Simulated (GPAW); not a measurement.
# Charge redistribution in CdAu

CdAu (space group Pm3̄m, No. 221), with a = 3.387 Å. Plotted is the density by PBE in GPAW (a 450 eV cutoff and 7 × 7 × 7 k-points) minus the superposed densities of free spherical atoms, in a plane that holds the shortest Au–Cd distance. The geometry is the one relaxed with PBE. Orange marks more electrons than in the free atoms, purple fewer; grey discs hide the 0.65 Å about each nucleus in or near the plane. Values under −0.07 e/Å³, found near nuclei, share the last colour.

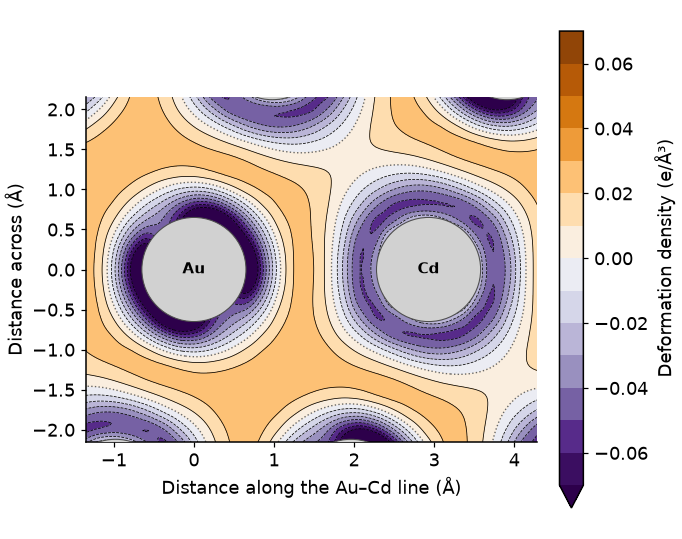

Au and Cd are 2.93 Å apart, and the deformation density between them is highest about halfway, at 0.027 e/Å³. There is no strong ridge between the nuclei, as is usual for metals, whose bonding electrons are spread over the whole crystal. Counted over the region closer to an atom than to any other, the charges are Au −0.09 e and Cd +0.09 e (positive where electrons were lost). The structure is taken as given: this run doesn't tell whether it is the form that the compound takes at room conditions.

Values given without a source come from calculations.

The run (GPAW, SCF and density, PBE, CdAu, 2 atoms, k-mesh 7×7×7, cutoff 450 eV) took 4.7 s on 4 MPI ranks of Arm Neoverse V2, shared host.
